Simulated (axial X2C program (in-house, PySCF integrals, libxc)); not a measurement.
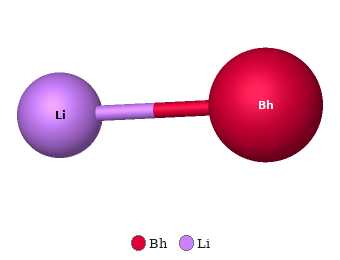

**Figure 1.** The molecule at the reference distance of 2.890 Å.

# BhLi: relativistic diatomic calculation

BhLi, single determinant with Ω = 3. Level asked for: PBE0, two-component X2C with atomic mean-field Coulomb and Gaunt terms, Bh dyall-cv3z, Li dyall-cv3z (cores contracted) (axial X2C program (in-house, PySCF integrals, libxc)).

**Input file**
```
{"zs": [107, 3], "q": 0, "bas": ["dyall-cv3z", "dyall-cv3z"], "levels": ["PBE0", "HF", "r2SCAN"], "cc": true, "r0": 2.74, "thr": -1.0, "nmax": 90, "npts": 10, "nst": 2, "ntry": 6}
```

The line is the task of a batch: nuclear charges, charge, bases, the levels to run, a first guess of the distance and further settings. This report covers PBE0 with spin-orbit coupling. The log is that of the reference distance 2.89 Å, started from orbitals converged before.

Launched within a batch (the task file carries these settings):
```bash
python <driver script> task.json out
```

**Output**
```
two-component X2C + atomic mean field  PBE0
basis functions 262  fitting functions 1127  grid points 5084
iter        total energy     max residual
   1     -41718.801688884     3.63e-05
   2     -41718.801688919     3.96e-05
   3     -41718.801688936     2.04e-05
   4     -41718.801688940     1.09e-05
converged
one-electron -56298.39325060  Coulomb 15231.06694217  exact exchange -161.08974425  xc functional -496.41137677  nuclear repulsion 58.77712274  atomic mean-field constant -52.75138222
```

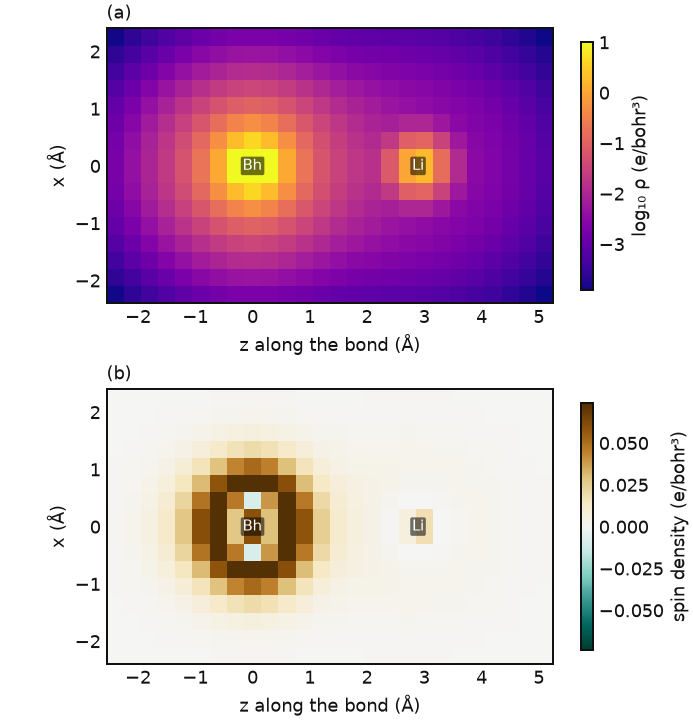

**Figure 2.** (a) electron density on a logarithmic scale; (b) spin density, in a plane that holds the axis, at 2.89 Å, on points 0.3 Å apart (one half computed, the other mirrored); the structure near the nuclei is finer than these points.

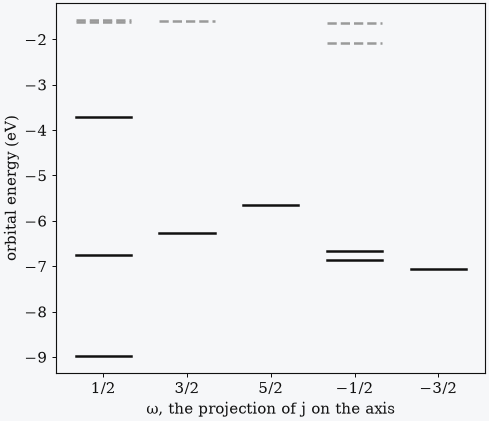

**Figure 3.** Orbital energies near the frontier at 2.89 Å, filled (solid) and empty (dashed). The highest filled spinor (1/2; 45 % Bh p, 43 % Li s) lies at −3.70 eV, the lowest empty one (−1/2; 69 % Bh p, 14 % Li p) at −2.08 eV.

**What the run reported**

- outcome: not converged in a step after the SCF shown
- hardware: 1 thread of Intel Xeon @ 2.60GHz (Ice Lake), 24 GiB of memory available, shared host
- wall time: 7.5 s
- peak memory: 0.57 GiB

**Diagnosis**

The SCF whose log is shown converged, but a later step did not. The run therefore gave no full result.
